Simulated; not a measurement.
## ZrCdS3 (model cell, started as cubic perovskite with Zr in the octahedra), mode at Γ of 46.4i cm⁻¹, pattern of space group no. 161: energy from the parent against largest atomic shift, fitted and tested on a withheld row

System: ZrCdS3 (model cell, started as cubic perovskite with Zr in the octahedra), mode at Γ of 46.4i cm⁻¹, pattern of space group no. 161, 2 Cd, 2 Zr and 6 S in the cell. Cell as run: a = 6.935, b = 6.935, c = 6.935 Å, angles 57.0, 57.0, 57.0°, 10 atoms. From the study “ZrCdS3 in R-3c, a phase reached by a soft mode: following an unstable mode”.

Method: DFT PBEsol, scalar-relativistic, plane waves, PAW; PAW set soft_1. Settings shared by all rows: cutoff 420 eV, 6×6×6 k-mesh. Each path keeps the symmetry of its pattern, so a lower phase may lie along a pattern not tried. The starting cell was built on a prototype and not taken from a measurement, so the phase need not exist.

Computed values, one withheld:

```csv
largest atomic shift (Å),energy from the parent (meV/atom)
0,0.00
0.04,-0.24
0.08,-0.95
0.14,-2.86
0.22,-6.75
0.32,-12.70
0.45,-17.52
0.6,?
```

**Question.** Fit the rows given and predict the energy from the parent at largest atomic shift = 0.6 Å.

**Law.** Measured from the parent, where it is zero, the energy is expanded in even powers of the amplitude, as for a mode whose two signs are alike. In symbols, E = c2 u² + c4 u⁴ + c6 u⁶, with energy from the parent in meV/atom.

**Fit.** Least squares on 6 rows gives c2 = -150.205, c4 = 195.28 and c6 = 588.754.

```
largest atomic shift (Å)  computed      fit  computed − fit
                    0.04     -0.24   -0.240           0.000
                    0.08     -0.95   -0.953           0.003
                    0.14     -2.86   -2.865           0.005
                    0.22     -6.75   -6.746          -0.004
                    0.32    -12.70  -12.701           0.001
                    0.45    -17.52  -17.520           0.000
```

The quadratic term is negative, so the parent is unstable along this mode; the fit's minimum lies at u = 0.449 Å, 17.5 meV/atom down.

**Prediction.** At largest atomic shift = 0.6 Å the law predicts -1.297 meV/atom. The computed value is -2.76 meV/atom, 1.463 below the prediction. The row lies beyond the fitted rows, so this is an extrapolation. The miss is 500 times the rms residual of the fit, 0.003.

So the prediction fails: the law follows the fitted rows but not this one.

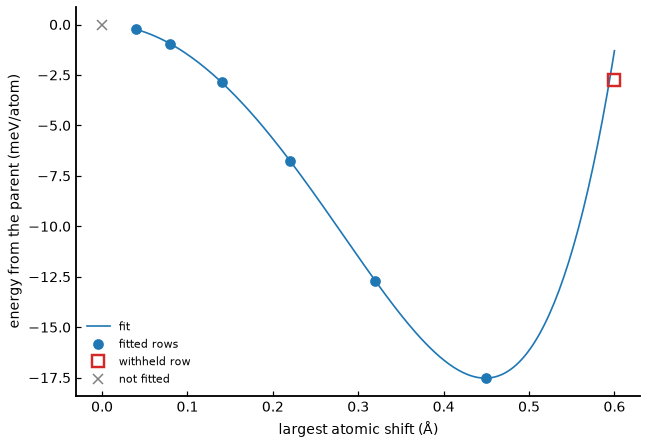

The rows, the fitted law and the withheld row.

Wall times in the study that this comes from, which may hold more runs than are used here (PBEsol, ZrCdS3, cutoff 420 eV), all on 8 threads of AMD EPYC 7B13 (Zen 3), shared host:

| run | atoms | k-mesh | q-mesh | runs | wall time |
| --- | --- | --- | --- | --- | --- |
| SCF | 5 | 4×4×4 | – | 1 | 0.62 s |
| cell relaxation | 5 | 8×8×8 | – | 2 | 2.9 to 5.4 s each |
| DFPT phonons | 5 | 8×8×8 | – | 1 | 24 s |
| DFPT phonons | 5 | 8×8×8 | 2×2×2 | 1 | 1.7 min |
| SCF | 10 | 8×6×6 | – | 8 | 4.2 to 5.6 s each |
| cell relaxation | 10 | 8×6×6 | – | 1 | 36 s |
| cell relaxation | 10 | 6×6×8 | – | 1 | 10 s |
| DFPT phonons | 10 | 6×6×8 | – | 1 | 2.5 min |
| SCF | 10 | 8×8×8 | – | 24 | 2.8 to 8.9 s each |
| cell relaxation | 10 | 8×8×8 | – | 4 | 18 to 80 s each |
| DFPT phonons | 10 | 8×8×8 | – | 1 | 8.3 min |
| cell relaxation | 10 | 6×6×6 | – | 2 | 9.4 to 9.7 s each |
| DFPT phonons | 10 | 6×6×6 | – | 2 | 4.5 to 8.9 min each |
| SCF | 10 | 6×6×6 | – | 9 | 3 to 8.7 s each |

[Logs are printed without paths, hosts, clocks, repeated set-up lines and the standing remarks that a program may print on its own settings, such as how far it seeks lower states.]

[Hosts, paths, dates, database ids (printed as entryN), source tags and the programs' standing remarks are cut or masked in the printed files.]
